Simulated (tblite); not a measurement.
Run report: PH2F, geometry relaxation

System: PH2F (fluorophosphane), SMILES FP.
Method: GFN2-xTB geometry optimisation, gas phase (tblite 0.8.0).

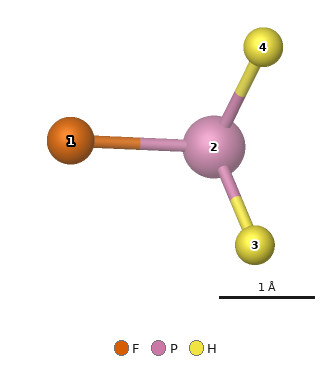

The starting structure (ball-and-stick view, seen at a tilt; atoms are numbered from 1 in the order of the input).

Results in brief:

```tsv
quantity	value
outcome	converged
total energy	−225.7745 eV
hardware	1 CPU thread, shared host
peak memory	0.17 GiB
```

Input file:
```
{"job": {"kind": "relax", "xc": "GFN2-xTB", "basis": "xTB"}, "charge": 0, "multiplicity": 1}
F      1.361300    -0.167600     0.056400
P     -0.145600    -0.009700     0.524600
H     -0.720400    -0.944400    -0.355000
H     -0.485000     1.126400    -0.248900
```

The first line tells a small driver script what to run in tblite; the rest is the geometry in Å.

Run as:
```bash
OMP_NUM_THREADS=1 python <driver script> task.json out
```

Output:
```
step      E/eV     max force
  0    -225.70091    1.831
  1    -225.74692    0.645
  2    -225.75871    0.338
  3    -225.76618    0.380
  4    -225.77181    0.264
  5    -225.77411    0.125
  6    -225.77440    0.023
  7    -225.77442    0.015
  8    -225.77443    0.012
  9    -225.77445    0.015
 10    -225.77446    0.013
 11    -225.77446    0.005
```

Trajectory as extended XYZ (Å, eV, eV/Å), 12 frames, from step=0 to step=11:
```
4
Properties=species:S:1:pos:R:3:forces:R:3 step=0 energy=-225.70091
F     1.3613   -0.1676    0.0564    0.9290  -0.0590  -0.6890
P    -0.1456   -0.0097    0.5246   -1.3720   0.2030   1.1950
H    -0.7204   -0.9444   -0.3550    0.2090   0.1520  -0.2850
H    -0.4850    1.1264   -0.2489    0.2340  -0.2960  -0.2220
4
Properties=species:S:1:pos:R:3:forces:R:3 step=1 energy=-225.74692
F     1.3746   -0.1684    0.0466   -0.0440   0.0390  -0.2680
P    -0.1652   -0.0068    0.5417   -0.3180   0.0430   0.5590
H    -0.7174   -0.9422   -0.3590    0.1820   0.1950  -0.1510
H    -0.4817    1.1222   -0.2521    0.1800  -0.2770  -0.1410
4
Properties=species:S:1:pos:R:3:forces:R:3 step=2 energy=-225.75871
F     1.3750   -0.1677    0.0401   -0.3200   0.0640  -0.0870
P    -0.1738   -0.0056    0.5549    0.0220  -0.0210   0.1920
H    -0.7134   -0.9380   -0.3625    0.1570   0.2110  -0.0400
H    -0.4777    1.1161   -0.2553    0.1400  -0.2540  -0.0640
4
Properties=species:S:1:pos:R:3:forces:R:3 step=3 energy=-225.76618
F     1.3693   -0.1660    0.0341   -0.3740   0.0630   0.0250
P    -0.1792   -0.0052    0.5670    0.1680  -0.0480  -0.0670
H    -0.7076   -0.9310   -0.3654    0.1130   0.1870   0.0410
H    -0.4723    1.1071   -0.2585    0.0930  -0.2020   0.0010
4
Properties=species:S:1:pos:R:3:forces:R:3 step=4 energy=-225.77181
F     1.3588   -0.1635    0.0292   -0.2510   0.0420   0.0710
P    -0.1819   -0.0056    0.5763    0.1650  -0.0450  -0.1820
H    -0.7007   -0.9217   -0.3671    0.0490   0.1160   0.0740
H    -0.4660    1.0956   -0.2612    0.0370  -0.1130   0.0370
4
Properties=species:S:1:pos:R:3:forces:R:3 step=5 energy=-225.77411
F     1.3504   -0.1617    0.0276   -0.0600   0.0150   0.0410
P    -0.1814   -0.0065    0.5783    0.0600  -0.0200  -0.1080
H    -0.6965   -0.9153   -0.3668   -0.0020   0.0400   0.0420
H    -0.4623    1.0882   -0.2620    0.0020  -0.0350   0.0250
4
Properties=species:S:1:pos:R:3:forces:R:3 step=6 energy=-225.77440
F     1.3488   -0.1613    0.0282    0.0110   0.0060   0.0090
P    -0.1803   -0.0069    0.5765    0.0050  -0.0060  -0.0220
H    -0.6963   -0.9141   -0.3660   -0.0130   0.0120   0.0090
H    -0.4620    1.0871   -0.2616   -0.0030  -0.0120   0.0050
4
Properties=species:S:1:pos:R:3:forces:R:3 step=7 energy=-225.77442
F     1.3491   -0.1613    0.0286    0.0130   0.0060   0.0030
P    -0.1800   -0.0070    0.5758    0.0000  -0.0030   0.0000
H    -0.6967   -0.9142   -0.3658   -0.0120   0.0080  -0.0010
H    -0.4622    1.0872   -0.2614   -0.0010  -0.0100  -0.0020
4
Properties=species:S:1:pos:R:3:forces:R:3 step=8 energy=-225.77443
F     1.3495   -0.1611    0.0288    0.0100   0.0050   0.0010
P    -0.1799   -0.0071    0.5755    0.0010  -0.0020   0.0080
H    -0.6970   -0.9140   -0.3657   -0.0100   0.0050  -0.0050
H    -0.4623    1.0870   -0.2614   -0.0010  -0.0080  -0.0040
4
Properties=species:S:1:pos:R:3:forces:R:3 step=9 energy=-225.77445
F     1.3501   -0.1608    0.0290    0.0020   0.0040   0.0000
P    -0.1797   -0.0073    0.5753    0.0050  -0.0010   0.0140
H    -0.6978   -0.9136   -0.3657   -0.0070   0.0000  -0.0080
H    -0.4624    1.0865   -0.2615    0.0000  -0.0030  -0.0060
4
Properties=species:S:1:pos:R:3:forces:R:3 step=10 energy=-225.77446
F     1.3506   -0.1604    0.0292   -0.0030   0.0020   0.0000
P    -0.1795   -0.0075    0.5755    0.0060   0.0000   0.0110
H    -0.6984   -0.9131   -0.3659   -0.0030  -0.0020  -0.0060
H    -0.4624    1.0858   -0.2617    0.0000   0.0000  -0.0050
4
Properties=species:S:1:pos:R:3:forces:R:3 step=11 energy=-225.77446
F     1.3507   -0.1602    0.0292   -0.0030   0.0010   0.0000
P    -0.1793   -0.0076    0.5758    0.0030   0.0000   0.0040
H    -0.6987   -0.9128   -0.3660   -0.0010  -0.0020  -0.0020
H    -0.4624    1.0854   -0.2618    0.0000   0.0010  -0.0020
```

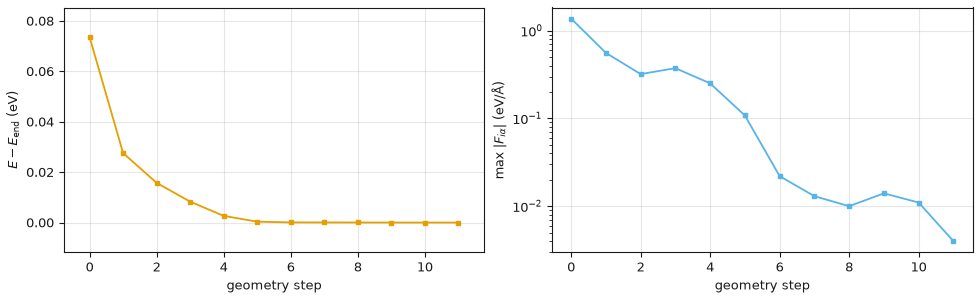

Progress of the relaxation, step by step (steps are counted from 0).

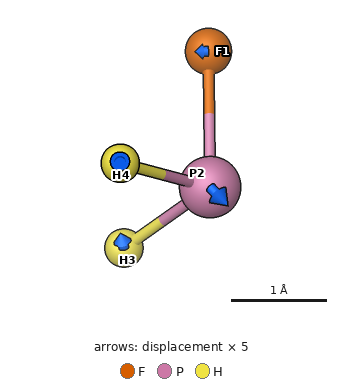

The starting structure with the displacements as blue arrows, magnified 5 times (ball-and-stick view, seen at an oblique angle). The two geometries are laid on each other by the best rigid fit. Over 11 geometry steps the energy falls by 0.074 eV. Largest force component: 1.4 eV/Å at the start, 0.004 eV/Å at the end. The atom that moves furthest after the best rigid fit is P2 (0.061 Å). Largest moves by element: P 0.061 Å, H 0.048 Å, F 0.031 Å. Among the contacts that change: F1–P2 1.586 → 1.632 Å, P2–H4 1.416 → 1.406 Å. Among the angles that change: F1–P2–H3 97.9° → 93.5°, H3–P2–H4 95.4° → 91.6°. (Atoms are counted from 1 in the order of the input.)

The GFN2-xTB geometry optimisation behind this (4 atoms in its input) took 0.02 s (wall time) on one thread of Arm Neoverse V2. The machine was shared with other jobs.
